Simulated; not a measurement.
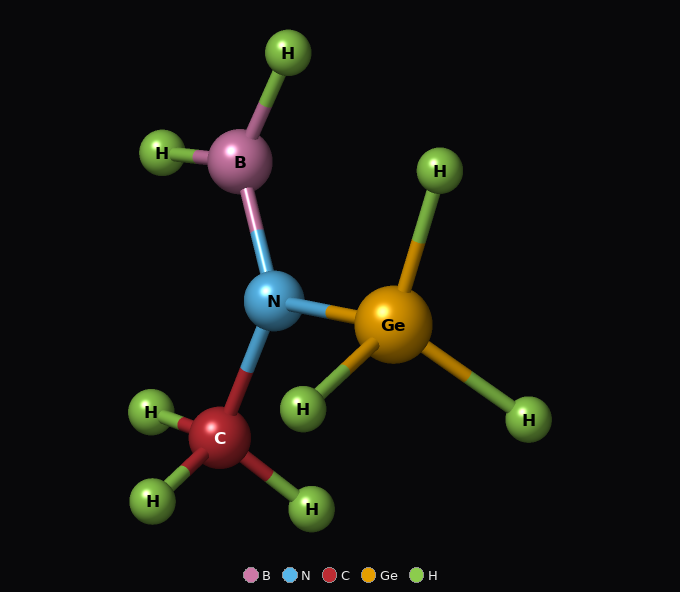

Sticks follow a distance rule. Harmonic vibrations computed with RKS PBE0-D4/def2-TZVP at a stationary point of the same level.

Question: How many imaginary frequencies does it have?

Answer: A minimum: no imaginary frequency, and the lowest mode lies at 97 cm⁻¹.

Question: List the wavenumbers.

Answer: 30 modes: 97, 166, 247, 255, 332, 516, 590, 616, 635, 839, 865, 887, 931, 998, 1045, 1149, 1191, 1221, 1424, 1463, 1487, 1507, 2145, 2148, 2202, 2552, 2632, 3023, 3077, 3131 cm⁻¹.

Time and hardware: the PBE0-D4/def2-TZVP vibrational analysis behind this needed 63 s of wall time on one NVIDIA H100 GPU, with 2 threads of AMD EPYC 7R13. Shared host and GPU; development build.
